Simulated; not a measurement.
A series of calculations on Si₂PH₉

**1. Relaxation**

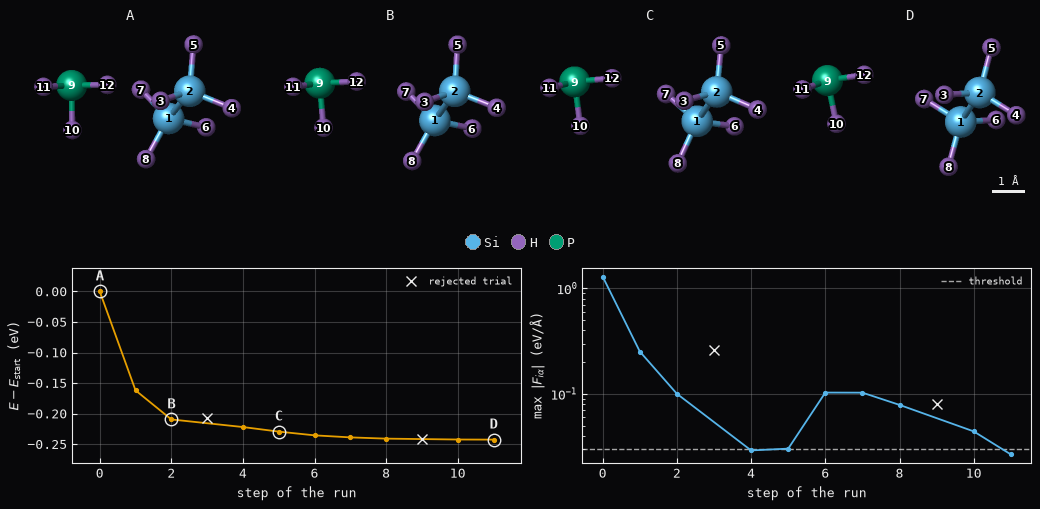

Frames of a relaxation of Si2PH9, marked on the history of the run. The picture is a ball-and-stick view, seen from a free direction.

The run was meant to prepare an end point of a later path (reaction) calculation, from a guessed geometry; whether the relaxed structure still is that end point isn't judged here.

These are results of an electronic-structure code, RKS PBE/6-31G*, not measurements. Settings: no spin polarisation; force threshold 0.03 eV/Å; at most 50 steps.

Q: What happens along the run?

A: The largest moves after the best rigid fit, 0.81 Å, are those of P9 and H12. By element the largest moves are H 0.81 Å, P 0.81 Å, Si 0.42 Å. Some distances before and after: Si1–Si2 2.259 → 2.349 Å, P9–H12 1.427 → 1.436 Å, Si1–H6 1.505 → 1.501 Å. Bond angles that change, for instance: Si2–Si1–H7 113.0° → 110.5°, Si1–Si2–H3 113.1° → 110.9°, Si2–Si1–H6 108.8° → 111.0°. Among other motions, groups turn about Si1–Si2 by about 30°. Over 9 accepted moves (11 points after the start) the energy falls by 0.243 eV. The largest force component goes from 1.3 to 0.027 eV/Å. The line search rejected the trial steps at points 3, 9 of the run, counted from 0. The forces were under the threshold at step 4 (counted from 0), but the run went on from there. Cost: 30 s on 1 thread of Arm Neoverse V2, with other jobs on the host, peak memory 0.12 GiB. From step 0 to 2: P9 moves most (0.39 Å), energy −0.209 eV. From step 2 to 5: H8 moves most (0.20 Å), energy −0.020 eV. From step 5 to 11: H8 moves most (0.36 Å), energy −0.013 eV.

Limits of the set-up: the start holds two separate molecules, 2.3 Å apart at their closest, whose relative position is a soft coordinate and is computed without a dispersion correction.

**2. Relaxation**

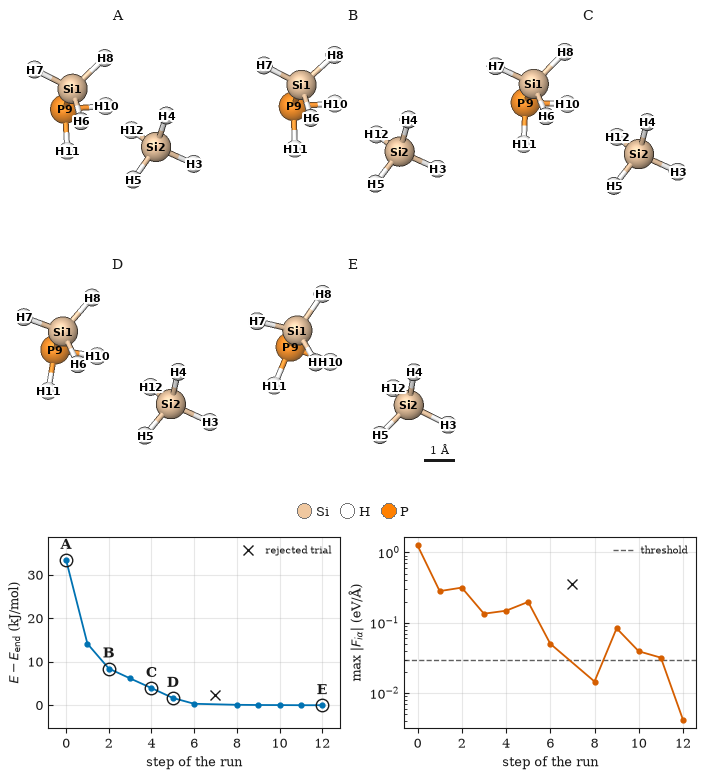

Frames of a relaxation of Si2PH9, marked on the history of the run. A ball-and-stick model, seen from a free direction.

The run was meant to prepare an end point of a later path (reaction) calculation, from a guessed geometry; whether the relaxed structure still is that end point isn't judged here.

Level of theory: RKS PBE/6-31G*. Set-up: no spin polarisation; force threshold 0.03 eV/Å; at most 50 steps.

> What happens along the run?

Over 11 accepted moves (12 points after the start) the energy falls by 33.4 kJ/mol. Largest force component: 1.3 eV/Å at the start, 0.0042 eV/Å at the end. The line search rejected the trial step at point 7 of the run, counted from 0. The forces were under the threshold at step 8 (counted from 0), but the run went on from there. The atom that moves furthest after the best rigid fit is H11 (1.08 Å). By element the largest moves are H 1.08 Å, Si 0.69 Å, P 0.54 Å. Some distances before and after: Si1–Si2 3.429 → 4.533 Å, Si1–P9 2.212 → 2.279 Å, Si2–H12 1.478 → 1.499 Å, P9–H10 1.431 → 1.438 Å. Among the angles between lasting bonds that change: Si1–P9–H10 97.2° → 94.1°. Among other motions, groups turn about Si1–P9 by about 40°. Cost: 33 s on 1 thread of Arm Neoverse V2, with other jobs on the host, peak memory 0.12 GiB. From step 0 to 2: H12 moves most (0.37 Å), energy −25.0 kJ/mol. From step 2 to 4: H11 moves most (0.26 Å), energy −4.50 kJ/mol. From step 4 to 5: H11 moves most (0.20 Å), energy −2.28 kJ/mol. From step 5 to 12: H11 moves most (0.36 Å), energy −1.68 kJ/mol.

| step | E − E(0), kJ/mol | largest force component, eV/Å | note |
| --- | --- | --- | --- |
| 0 | 0.00 | 1.2557 |  |
| 1 | -19.29 | 0.2817 |  |
| 2 | -25.00 | 0.3160 |  |
| 3 | -27.27 | 0.1345 |  |
| 4 | -29.49 | 0.1483 |  |
| 5 | -31.77 | 0.1978 |  |
| 6 | -33.11 | 0.0503 |  |
| 7 | -31.16 | 0.3520 | rejected |
| 8 | -33.35 | 0.0146 |  |
| 9 | -33.39 | 0.0834 |  |
| 10 | -33.41 | 0.0393 |  |
| 11 | -33.44 | 0.0319 |  |
| 12 | -33.45 | 0.0042 |  |

**3. Path**

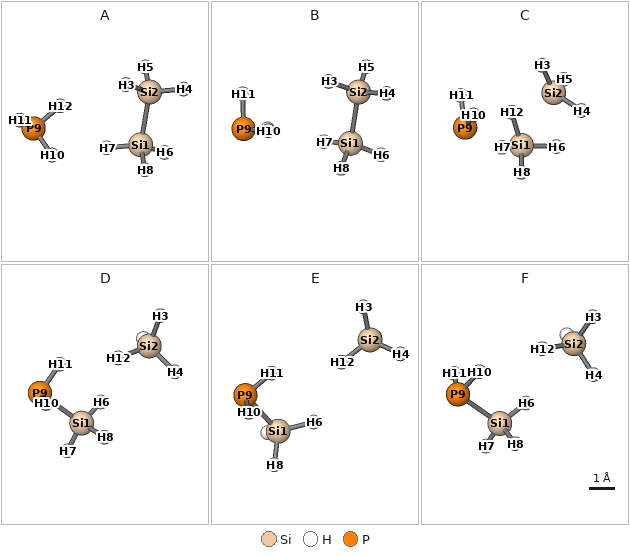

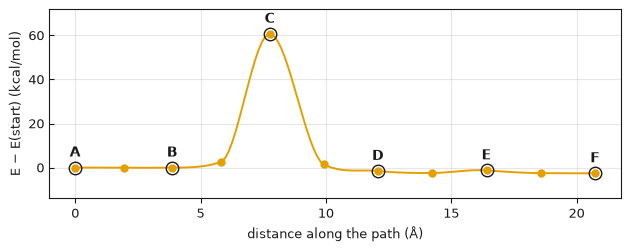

A search for the minimum-energy path of Si$_{2}$PH$_{9}$, made up at the start of Si2H6 and PH3 by the nudged elastic band. Images are numbered from 0 (start) to 10 (end). Frames A to F are images 0, 2, 4, 6, 8, 10. A ball-and-stick model, seen at a tilt.

The calculation used an electronic-structure code, RKS PBE/6-31G*. Settings: 9 movable images; climbing image; force threshold 0.05 eV/Å; iteration limit 57; starting path through a guess of the saddle point.

> What happens along the path, and what is the barrier?

The path has more than one stage, and so few images may leave a stage unresolved. Breaking: P9–H12 (1.44 → 2.01 at the top → 3.97 Å), Si1–Si2 (2.35 → 2.67 at the top → 4.53 Å). Forming: Si1–P9 (4.61 → 2.63 at the top → 2.28 Å), Si2–H12 (3.75 → 1.90 at the top → 1.50 Å). The energy climbs by 60.7 kcal/mol to image 4 and then falls by 63.3 kcal/mol, so the end point sits at −2.6 kcal/mol. The band converged in 27 iterations. The largest component of the band force went from 68 to 0.046 eV/Å. The climbing image converged on the top of the path. Its vibrational analysis gives one imaginary mode (1194i cm⁻¹), as a transition state must have.

Limits of the set-up: the start holds two separate molecules, 2.9 Å apart at their closest, whose relative position is a soft coordinate and is computed without a dispersion correction.

Cost: 9.5 min on 1 thread of Arm Neoverse V2, on a shared host, peak memory 0.13 GiB.
